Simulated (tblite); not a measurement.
**C5H8N2OSi: frequency calculation**

- system: C5H8N2OSi
- method: GFN2-xTB harmonic vibrations, gas phase (tblite 0.8.0)

It belongs to a series of runs on one base structure; here: H on C replaced by CONH2.

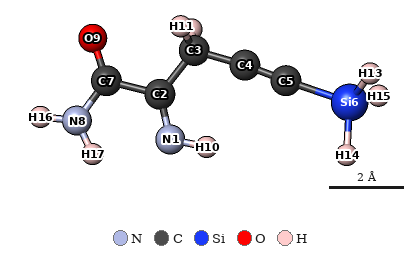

**Figure 1.** The structure (ball-and-stick view, seen at a tilt; atoms are numbered from 1 in the order of the input). Bond lengths as drawn: C–C 1.21 to 1.52 Å, C–H 1.10 Å, C–N 1.26 to 1.34 Å, C–O 1.21 Å, C–Si 1.85 Å, H–N 1.01 to 1.02 Å and H–Si 1.46 to 1.47 Å.

### The input
```
{"job": {"kind": "ir", "xc": "GFN2-xTB", "basis": "xTB"}, "charge": 0, "multiplicity": 1}
N     -1.577538     0.136565     0.147235
C     -0.766682     0.786386    -0.564202
C      0.729367     0.626604    -0.656494
C      1.223500    -0.426086     0.201908
C      1.544057    -1.318413     0.946813
Si     2.090961    -2.675328     2.071666
C     -1.330614     1.875110    -1.454851
N     -2.661650     1.999163    -1.332445
O     -0.634502     2.546338    -2.187296
H     -1.155211    -0.585797     0.730193
H      1.190238     1.585815    -0.397927
H      0.985725     0.427699    -1.702457
H      3.228159    -2.192185     2.857281
H      0.959843    -3.008319     2.943244
H      2.467628    -3.828385     1.250710
H     -3.165569     2.683340    -1.869830
H     -3.134711     1.379524    -0.694535
```

The first line tells a small driver script what to run in tblite; the rest is the geometry in Å.

Run as:
```bash
OMP_NUM_THREADS=1 python <driver script> task.json out
```

### Log
```
mode    cm-1     km/mol
  1     -11.9      0.11
  2      23.1      2.47
  3      48.5      5.89
  4      56.3      0.74
  5     144.2      5.12
  6     170.1     11.39
  7     199.6     12.14
  8     299.2      1.67
  9     332.8     16.69
 10     338.9      7.29
 11     392.0      0.47
 12     415.0    249.28
 13     518.6      7.97
 14     534.8     94.66
 15     537.5      1.03
 16     540.9     84.64
 17     587.3      0.02
 18     637.9     26.09
 19     656.4      0.06
 20     784.2    185.78
 21     786.2    192.46
 22     789.1    474.78
 23     804.1     91.03
 24     849.5     21.86
 25     928.4     79.41
 26    1005.6     29.52
 27    1040.7     15.61
 28    1099.8      3.15
 29    1102.1     15.35
 30    1216.6     97.46
 31    1263.6     90.04
 32    1319.8     86.68
 33    1395.3     14.49
 34    1414.8    160.36
 35    1722.3     98.85
 36    1761.9    482.44
 37    2238.0    391.77
 38    2250.9    423.57
 39    2261.0    218.82
 40    2319.2    137.86
 41    2931.5      3.09
 42    2957.0      6.76
 43    3309.6      6.71
 44    3445.3     30.95
 45    3532.5     21.26
```

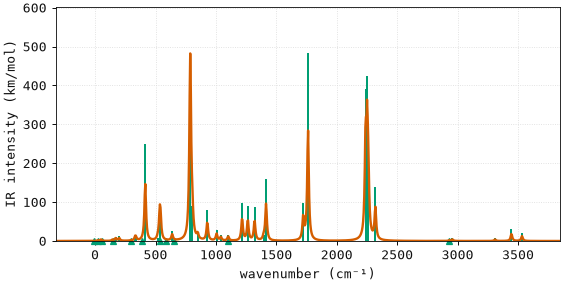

**Figure 2.** Harmonic infrared spectrum, unscaled: sticks (degenerate modes added up, dark ones marked on the axis) with a Lorentzian envelope of 16 cm⁻¹ full width, scaled to the tallest stick; imaginary modes are drawn at negative wavenumbers. 45 modes from 12i to 3532 cm⁻¹, 1 imaginary beyond 8i (12i cm⁻¹): not a clean minimum; so soft a mode can be a shallow saddle, an incomplete relaxation or noise of the force constants. The strongest line is at 1762 cm⁻¹ (482 km/mol).

### Summary

| quantity | value |
| --- | --- |
| outcome | converged |
| total energy | −716.7396 eV |
| zero-point energy | 72.8540 kcal/mol |
| hardware | 1 CPU thread, shared host |
| wall time | 0.53 s |
| peak memory | 0.18 GiB |

Hardware: one thread of Arm Neoverse V2. The machine was shared with other jobs.
